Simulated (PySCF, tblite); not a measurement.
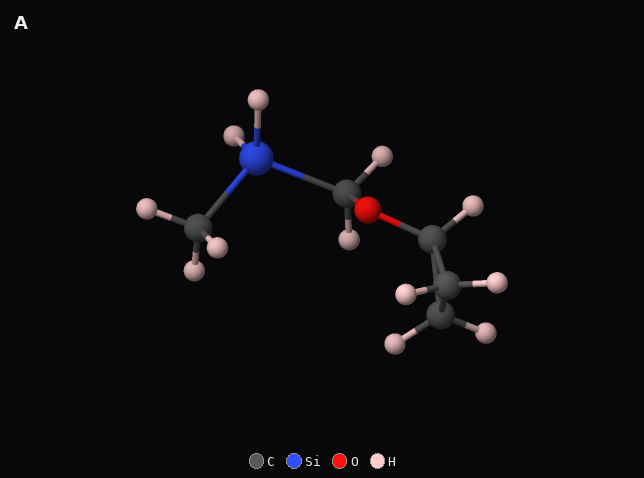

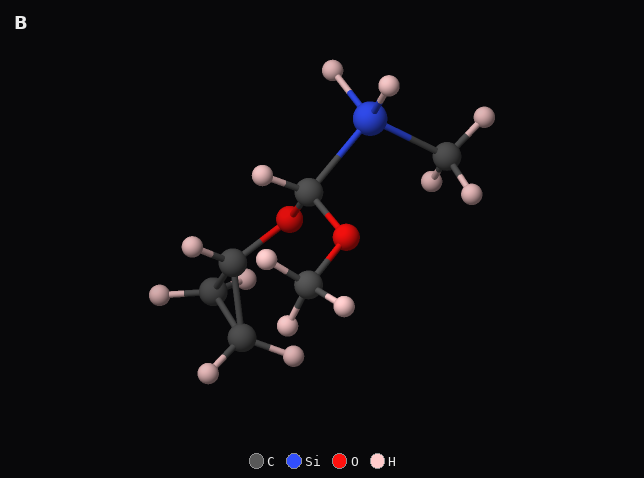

Two related species, optimised with GFN2-xTB; properties computed with PySCF 2.14.0. Both: charge 0, singlet.

### What are A and B?

A is C5H12OSi (C[SiH2]COC1CC1), B is C6H14O2Si (CO[C@H](OC1CC1)[SiH2]C).

Compare them. With PBE0/pcSseg-1: dipole moment (D), HOMO–LUMO gap (eV), HOMO energy (Kohn–Sham orbital) (eV), shielding of Si (ppm), Hirshfeld charge of Si (e), IAO charge of Si (e). With GFN2-xTB: mean Si–C length (Å), mean Si–H length (Å).

```json
{"quantity": "dipole moment (D)", "A": "1.17", "B": "1.95"}
{"quantity": "HOMO–LUMO gap (eV)", "A": "8.52", "B": "8.38"}
{"quantity": "HOMO energy (Kohn–Sham orbital) (eV)", "A": "−7.21", "B": "−7.09"}
{"quantity": "shielding of Si (ppm)", "A": "394.4", "B": "391.2"}
{"quantity": "Hirshfeld charge of Si (e)", "A": "0.35", "B": "0.33"}
{"quantity": "IAO charge of Si (e)", "A": "0.78", "B": "0.79"}
{"quantity": "mean Si–C length (Å)", "A": "1.903", "B": "1.905"}
{"quantity": "mean Si–H length (Å)", "A": "1.468", "B": "1.468"}
```

Each is one conformer, and GFN2-xTB frequency runs at these geometries show minima.

The geometry is semi-empirical. Around Si such bond lengths and angles can be off by a tenth of an ångström or more and by several degrees, and values that hang on the shape move with them.

Wall-clock times with 19 to 23 atoms in the input: PBE0/pcSseg-1 NMR shielding in PySCF (2 runs), 49 to 88 s each. They ran on one thread of Arm Neoverse N1. Each time covers all that its run computed. The hosts were shared with other jobs.
